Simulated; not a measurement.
## LaBrCl: single-point calculation

- system: LaBrCl (slab, 3 atoms in the cell)
- method: DFT, PBE, dispersion d3bj, plane waves, PAW, spin-polarised

Figures and captions count atoms from 1; the log counts them from 0 in places.

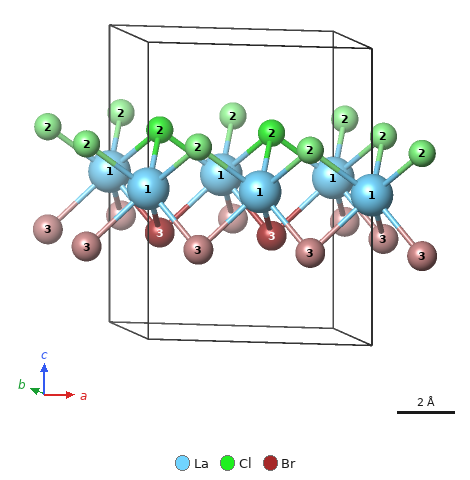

The input geometry (ball-and-stick view of the 2 × 1 repeat of the cell, with the vacuum cut short, seen slightly off an axis; neighbours outside the cell are drawn fainter; atoms are numbered from 1 in the order of the input).

## The input
```yaml
crystal:
  lattice:
    - [4.0395347197, 0.0, 0.0]
    - [-2.0197673598, 3.4983396867, 0.0]
    - [0.0, 0.0, 32.0]
  atoms:
    - { symbol: La, position: [0.0, 0.0, 0.5022251052], spin: 0.36 }
    - { symbol: Cl, position: [0.3333333333, 0.6666666667, 0.5566547632] }
    - { symbol: Br, position: [0.3333333333, 0.6666666667, 0.4411201316] }
  periodic: [true, true, false]
basis:
  ecutwfc: 420
kpoints:
  mp_grid: { grid: [9, 9, 1] }
hamiltonian:
  xc: pbe
  dispersion: d3bj
scf:
  occupations: { method: gaussian, width: 0.02 }
  lower_state_search: "off"
  mixing: { algorithm: msr1, beta: 0.5, ndim: 16 }
output:
  forces: true
  eigenvalues: true
  stress: true
magnetization:
  spin_polarized: true
efield:
  axis: 3
  amplitude: 0.2
```

Hardware: 4 threads of INTEL XEON PLATINUM @ 2.30GHz (Emerald Rapids), 24 GiB of memory available, shared host.

Launch command:
```bash
dft run input.yaml --threads 4 --pin off --max-ram 10240MiB --backend cpu --events-out ev --progress --plain --runs-dir out
```

## The program's output
```
Engine: dft, x86_64-unknown-linux-gnu
Pseudopotentials: kind: paw
Pseudopotential: La, paw, valence charge 11, recommended cutoff 420 eV (normal), La.paw
Pseudopotential: Cl, paw, valence charge 7, recommended cutoff 420 eV (normal), Cl.paw
Pseudopotential: Br, paw, valence charge 7, recommended cutoff 420 eV (normal), Br.paw
Functional definition: PBE
  parameter kappa = 0.804
  parameter beta = 0.06672455060314922
  exchange = pbe_x(kappa = kappa, mu = beta*pi^2/3)
  correlation = pbe_c(beta = beta)
Crystal: 3 atoms, lattice volume = 452.213 Å³
Basis set: ecut = 420 eV, 8867 PW (Γ), exchange–correlation on 60×60×432 points (8 copies of the dense FFT grid, shifted against one another)
Bands: 17, of which v1, the nominal top of the filled ones, is band 13 counted from 1 (12 counted from 0)
Symmetry: 6 space group operations
k-points: 12 of 81 (time reversal used)
Non-local potential: La, projectors of the file, l = 0: 3, l = 1: 2, l = 2: 2, l = 3: 3
Non-local potential: Cl, projectors of the file, l = 0: 2, l = 1: 2, l = 2: 2
Non-local potential: Br, projectors of the file, l = 0: 2, l = 1: 2, l = 2: 2
PAW form: soft (Blöchl's): semilocal exchange-correlation on the pseudo side does not see the compensation charge
PAW one-centre angular grid: La, 590 points (default); XC on 64 Gauss nodes
PAW one-centre angular grid: Cl, 110 points (default); XC on 64 Gauss nodes
PAW one-centre angular grid: Br, 110 points (default); XC on 64 Gauss nodes
Initial density: superposition of atomic densities (neutral atoms: chi_scale 0, normalization atom, screened)
Starting moments: Σ|m| = 0.36 μB on 1 of 3 sites
Initial wavefunctions: pseudopotential atomic-orbital guess
Functional: x = pbe(κ = 0.804, μ = 0.2195149727645171), c = pbe(β = 0.06672455060314922)
SCF iter   1: F=—  HF=-10119.289512 eV  |F-HF|=—  |Δ(HF+E_count)|=         —  Δρ=5.44e-3 (↑5.44e-3 ↓4.92e-3)  dr2=1.07e0  dr2_m=1.22e-2  M=0.394 μB ∫|m|=0.395 μB  β_m=0.50  ethr=3.10e-3  p=0.086 e·Å  V_vac-E_F(+/−)=6.60/4.23 eV  ⟨swp⟩=10.7  Hψ=3074  notcnv=0
efield: sawtooth ramp at fractional position 0.7801 (placed from the atoms, in the widest stretch of the axis that holds none; the zero of the levels goes with the place), width 0.4375; the density the first Hamiltonian is built on has a dipole p = 0.086 e·Å; `efield.dipole_correction` is off, so that where the cell repeats along the axis the dipole's images put a field D = 3.45e-2 V/Å through it; the planar-averaged density in the ramp window peaks in size at 1.9e-7 e/Å³
preconditioner: auto → LDOS  [metal: Δε(μ)=0.006 eV  Ē_g=5.694 eV  σ=0.020 eV  W_gap=0.16  n_scr=16 (ndim 16)  ℏωp=6.3 eV  f_vac=0.757  D(μ)=10.36/eV (n_scr^D=74)  β=0.5 kept]
spin=Collinear: LDOS preconditioning applied to the charge; magnetization (m = ρ↑ − ρ↓) channel mixes plain (no charge-response kernel on spin).
SCF iter   2: F=—  HF=-10119.050976 eV  |F-HF|=—  |Δ(HF+E_count)|=   2.39e-1  Δρ=3.72e-3 (↑3.72e-3 ↓3.03e-3)  dr2=2.05e-1  dr2_m=2.59e-2  M=0.896 μB ∫|m|=0.896 μB  β_m=1.00  ethr=3.10e-3  p=0.087 e·Å  V_vac-E_F(+/−)=5.94/3.58 eV  ⟨swp⟩=2.8  Hψ=937  notcnv=0  defer=8
SCF iter   3: F=—  HF=-10119.189500 eV  |F-HF|=—  |Δ(HF+E_count)|=   1.39e-1  Δρ=1.76e-3 (↑1.76e-3 ↓1.14e-3)  dr2=5.74e-2  dr2_m=3.26e-3  M=1.000 μB ∫|m|=1.007 μB  β_m=1.00  ethr=8.20e-4  p=0.085 e·Å  V_vac-E_F(+/−)=5.43/3.05 eV  ⟨swp⟩=4.8  Hψ=1006  notcnv=0  defer=8
SCF iter   4: F=—  HF=-10119.213378 eV  |F-HF|=—  |Δ(HF+E_count)|=   2.39e-2  Δρ=6.75e-4 (↑6.75e-4 ↓4.13e-4)  dr2=4.99e-3  dr2_m=3.40e-4  M=1.000 μB ∫|m|=1.012 μB  β_m=0.50  ethr=2.29e-4  p=0.080 e·Å  V_vac-E_F(+/−)=5.05/2.60 eV  ⟨swp⟩=3.9  Hψ=960  notcnv=0  defer=8
SCF iter   5: F=—  HF=-10119.216470 eV  |F-HF|=—  |Δ(HF+E_count)|=   3.09e-3  Δρ=3.42e-4 (↑3.42e-4 ↓1.55e-4)  dr2=1.49e-3  dr2_m=1.12e-4  M=1.000 μB ∫|m|=1.012 μB  β_m=0.50  ethr=2.00e-5  p=0.080 e·Å  V_vac-E_F(+/−)=5.08/2.63 eV  ⟨swp⟩=3.6  Hψ=953  notcnv=0  defer=9
Mixer restart at iter 5: flushing history
spin-set hold released at iteration 5 (site moments contracting): the magnetisation degrees of freedom join the quasi-Newton model from the next iteration; the mixer history was flushed
SCF iter   6: F=—  HF=-10119.217081 eV  |F-HF|=—  |Δ(HF+E_count)|=   6.11e-4  Δρ=2.05e-4 (↑2.05e-4 ↓1.08e-4)  dr2=5.04e-4  dr2_m=3.37e-5  M=1.000 μB ∫|m|=1.013 μB  β_m=0.64  ethr=5.96e-6  p=0.078 e·Å  V_vac-E_F(+/−)=5.05/2.59 eV  ⟨swp⟩=3.4  Hψ=790  notcnv=0  defer=9
SCF iter   7: F=—  HF=-10119.217357 eV  |F-HF|=—  |Δ(HF+E_count)|=   2.76e-4  Δρ=9.47e-5 (↑9.47e-5 ↓5.31e-5)  dr2=2.08e-4  dr2_m=4.52e-6  M=1.000 μB ∫|m|=1.013 μB  β_m=0.71  ethr=2.02e-6  p=0.080 e·Å  V_vac-E_F(+/−)=5.06/2.61 eV  ⟨swp⟩=2.6  Hψ=719  notcnv=0  defer=9
SCF iter   8: F=—  HF=-10119.217355 eV  |F-HF|=—  |Δ(HF+E_count)|=   2.71e-6  Δρ=2.09e-5 (↑1.61e-5 ↓2.09e-5)  dr2=1.50e-5  dr2_m=4.42e-7  M=1.000 μB ∫|m|=1.014 μB  β_m=0.67  ethr=8.32e-7  p=0.078 e·Å  V_vac-E_F(+/−)=5.05/2.59 eV  ⟨swp⟩=3.2  Hψ=769  notcnv=0  defer=9
SCF iter   9: F=—  HF=-10119.217429 eV  |F-HF|=—  |Δ(HF+E_count)|=   7.49e-5  Δρ=1.08e-5 (↑8.96e-6 ↓1.08e-5)  dr2=2.36e-6  dr2_m=1.68e-7  M=1.000 μB ∫|m|=1.014 μB  β_m=0.68  ethr=5.99e-8  p=0.079 e·Å  V_vac-E_F(+/−)=5.04/2.59 eV  ⟨swp⟩=3.3  Hψ=846  notcnv=0  defer=9
SCF iter  10: F=—  HF=-10119.217429 eV  |F-HF|=—  |Δ(HF+E_count)|=   6.81e-7  Δρ=4.01e-6 (↑4.01e-6 ↓3.36e-6)  dr2=2.01e-7  dr2_m=2.03e-8  M=1.000 μB ∫|m|=1.014 μB  β_m=0.62  ethr=9.43e-9  p=0.079 e·Å  V_vac-E_F(+/−)=5.04/2.59 eV  ⟨swp⟩=3.0  Hψ=782  notcnv=0  defer=9
iter 11 did not close the SCF: its close was put off for a magnetic moment that had not settled (scf_convergence_deferred on its scf_iter line)
SCF iter  11: F=-10119.217429 eV  HF=-10119.217429 eV  |F-HF|=1.24e-8  |Δ(HF+E_count)|=   2.92e-8  Δρ=9.30e-7 (↑9.30e-7 ↓8.35e-7)  dr2=7.07e-9  dr2_m=1.83e-9  M=1.000 μB ∫|m|=1.014 μB  β_m=0.72  ethr=4.00e-10  p=0.079 e·Å  V_vac-E_F(+/−)=5.04/2.59 eV  ⟨swp⟩=13.2  Hψ=2808  notcnv=0
SCF iter  12: F=-10119.217429 eV  HF=-10119.217429 eV  |F-HF|=1.87e-9  |Δ(HF+E_count)|=   1.47e-8  Δρ=2.69e-7 (↑2.69e-7 ↓2.11e-7)  dr2=4.67e-10  dr2_m=1.54e-10  M=1.000 μB ∫|m|=1.014 μB  ethr=2.83e-11  p=0.079 e·Å  V_vac-E_F(+/−)=5.04/2.59 eV  ⟨swp⟩=2.0  Hψ=1435  notcnv=0
SCF 1 converged in 12 iterations: F = -10119.217429 eV  dr2 = 4.67e-10
  greatest PAW one-centre occupation: 0.971 electrons in one spin orbital (limit 2), on the La atom at site 0 (counted from 0), in its partial waves of l = 0
```

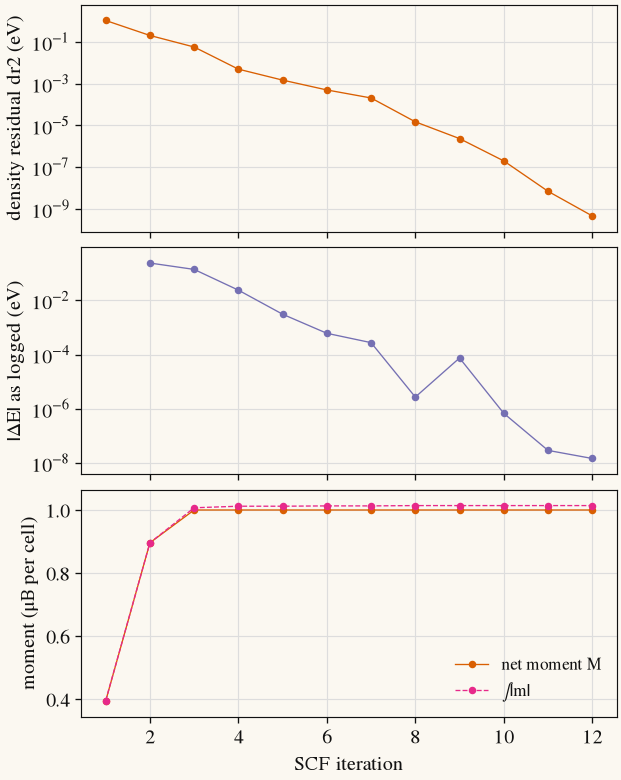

Convergence of the self-consistent field: density residual dr2, size of the energy change and magnetic moment against the SCF iteration. The residual falls at every step. The net moment goes from 0.4 to 1.0 μB per cell.

```
SCF converged after 12 iterations
Magnetization: 1.0000 μB (13.0000 up, 12.0000 down)
Absolute magnetization: 1.0137 μB (∫|ρ↑−ρ↓|, with the PAW one-centre terms)
Spin contamination: 0.0020 ħ² per cell (⟨S²⟩ above its minimum at these occupations)
Per-site moments (μB) at R_I (Å): [(0.32874914101553243, 1.200720119655615), (0.023341376872046488, 1.200720119655615), (0.014362763868452194, 1.2554313774011963)]
Free energy (F): -10119.217429 eV
Harris-Foulkes:  -10119.217429 eV  (|F-HF|=1.87e-9)
Internal energy: -10119.217429 eV  (E = F + TS)
E sigma→0 (E₀):  -10119.217429 eV
Fermi energy:    -3.882819 eV
Dipole field:    D = 0.031531 V/Å  (p = 0.078798 e·Å, saw-weighted)
Work function:   not extracted (applied field tilts the vacuum); planar V_es + V_field profile in the machine report
Levels:          The Fermi level and band energies are counted from a zero that moves with the ramp; work functions are not
--- Per-component energies (eV) ---
  E_band       = -395.934654
  E_kinetic    = 486.605940
  E_local      = -25950.129645  (includes V_loc(G=0)·N_el)
  E_nonlocal   = 195.493706
  E_hartree    = 12659.129738
  E_xc         = -511.060993
  E_vxc        = -373.260202  (∫ρ·V_xc dr)
  E_paw        = -8323.266338  (= ΣΔE_a)
  E_vpaw       = -73.123602  (= ΣTr[D̂ρ^β])
  E_aug_tail   = 0.000089  (compensation charges beyond the density's cutoff)
  E_efield     = -0.015760  (sawtooth field / dipole correction)
  E_vefield    = 0.219211  (∫n·V_field dr)
  E_ewald      = 11324.587290
  E_disp       = -0.561458  (pairwise vdW)
  E_smearing   = -0.000000  (= −TS)
  E_closure    = 0.000000  (closes the sum)
  Σ components = -10119.217429   (vs F -10119.217429, Δ=0.00e0)
--- Forces (eV/Å), atoms counted from 1 ---
  atom   1  La    -0.00000000    -0.00000000     0.09686603
  atom   2  Cl    -0.00000000    -0.00000000    -0.05045058
  atom   3  Br    -0.00000000    -0.00000000    -0.04641392
  max |Σ_I F_I| component: 1.52e-6 eV/Å
--- 2D stress c σ (N/m, compression-positive) ---
        0.010613       0.000000       0.000000
        0.000000       0.010613       0.000000
        0.000000       0.000000       0.000000
  P = ½ c Tr σ = 0.0106 N/m
--- Band table (eV; the first three rows and the last of 24) ---
  k-point 0 ↑: bands = ["-37.7035", "-22.3336", "-21.1879", "-21.1879", "-20.7237", "-19.5613", "-9.9147", "-8.9215", "-8.9215", "-8.3228", "-8.0081", "-8.0081", "-4.3679", "-3.1988", "-2.9500", "-2.9500", "-2.7695"]
  k-point 1 ↑: bands = ["-37.6960", "-22.2760", "-21.4583", "-21.2071", "-20.4924", "-19.6255", "-9.8117", "-9.0601", "-8.9232", "-8.4196", "-8.0809", "-8.0372", "-4.3758", "-3.1334", "-2.9968", "-2.9794", "-2.8328"]
  k-point 2 ↑: bands = ["-37.6769", "-22.1299", "-21.8346", "-21.2551", "-20.2048", "-19.7967", "-9.6258", "-9.2827", "-8.9490", "-8.7482", "-8.1632", "-8.0902", "-4.5115", "-3.0906", "-3.0469", "-2.9311", "-2.8785"]
  k-point 11 ↓: bands = ["-37.4127", "-22.1261", "-21.2782", "-21.2403", "-20.4707", "-19.5554", "-9.6844", "-9.3127", "-9.0752", "-8.7744", "-8.4546", "-8.4448", "-3.1248", "-2.9594", "-2.8547", "-2.8440", "-2.7065"]
```

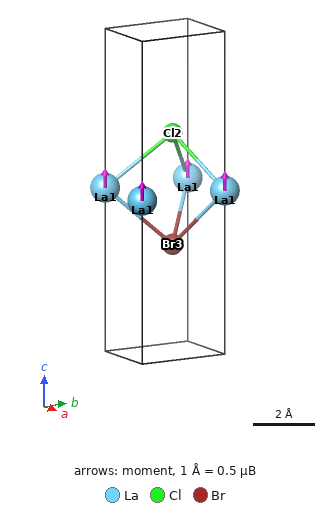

Magnetic moments of the sites as pink arrows (ball-and-stick view of the cell of the calculation, with the vacuum cut short, seen slightly off an axis; atoms are numbered from 1 in the order of the input); small moments hardly show. The run is collinear, so the axis drawn is arbitrary. Site moments: La1 (0.33 μB). They are counted near the atoms and needn't add up to the moment of the cell.

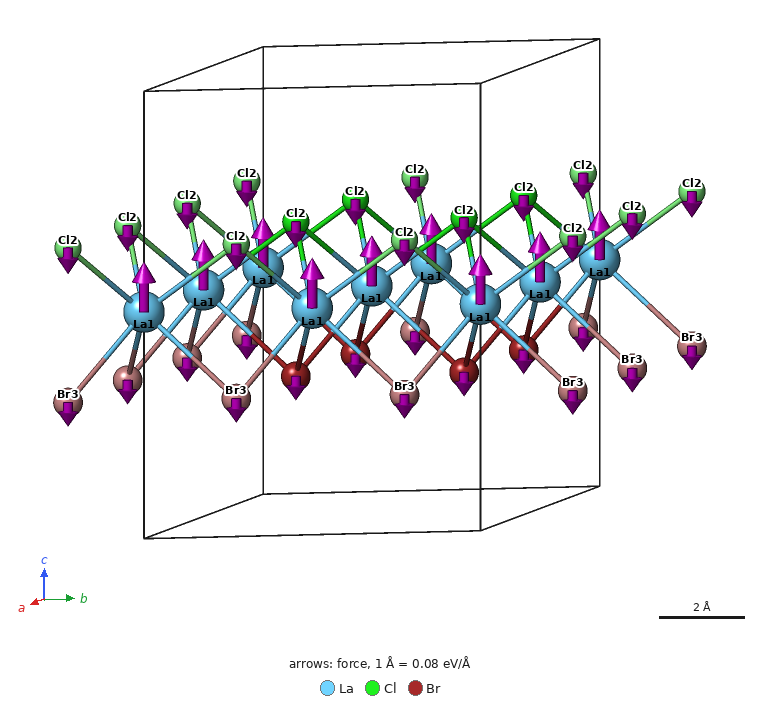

Forces on the atoms as pink arrows (ball-and-stick view of the 2 × 2 repeat of the cell, with the vacuum cut short, seen slightly off an axis; neighbours outside the cell are drawn fainter; atoms are numbered from 1 in the order of the input). The largest act on La1 (0.10 eV/Å); Cl2 (0.05 eV/Å); Br3 (0.05 eV/Å). The geometry is not a stationary point of this energy.

## Summary

| quantity | value |
| --- | --- |
| outcome | converged |
| electrons treated | 25 |
| free energy | −10119.2174 eV |
| Fermi energy | −3.883 eV |
| gap on the k-point mesh | 0.65 eV |
| net moment of the cell | 1.00 μB |
| integrated absolute moment | 1.01 μB |
| largest force (length of the vector) | 0.097 eV/Å |
| wall time | 6 s (CPU time 22 s) |
| peak memory | 0.88 GiB |

## Remarks

Settings chosen away from the usual ones: scf.mixing.algorithm set to msr1; scf.mixing.beta set to 0.5; scf.mixing.ndim set to 16.
